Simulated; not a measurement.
# Phonon sideband, S = 19.5

A model of a colour centre with displaced harmonic modes; the modes are chosen for illustration and stand for no material. The left panel shows one vibration and how strongly an electronic transition excites it, the right one the spectrum that follows at 150 K. The transition without any vibration lies at 3.882 eV (dashed).

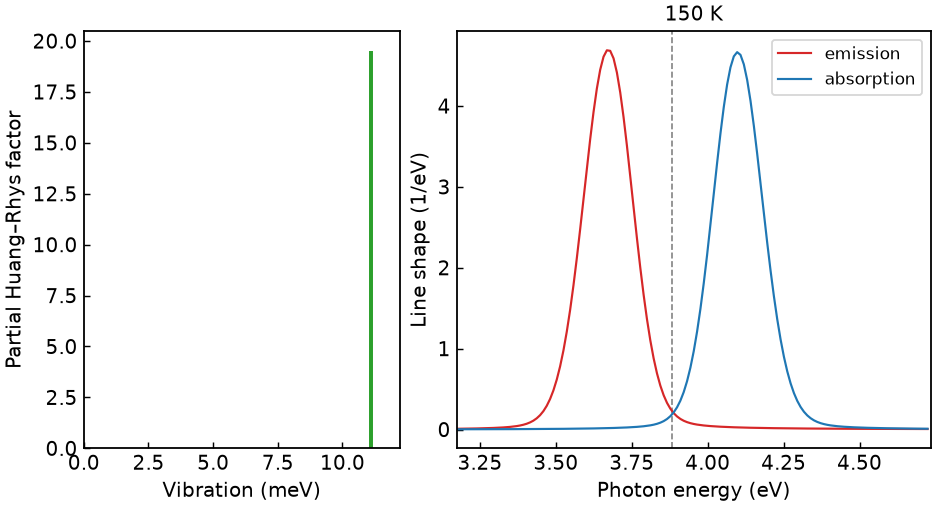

The Huang–Rhys factor is 19.50, the mean number of quanta that the transition leaves behind at low temperature, and the relaxation energy 0.22 eV. At absolute zero the zero-phonon line has a share exp(−19.50) = 3.4 × 10⁻⁹ of the line shape, before the factor of the photon energy that emission and absorption add, so the spectrum is all sideband. Emission peaks at 3.668 eV and absorption at 4.097 eV, on either side of the zero-phonon line.

Values given without a source come from calculations.

Cost of the run (sum-sidebands (post-processing)): 0.11 s of wall time on 1 thread of Arm Neoverse V1, shared host.
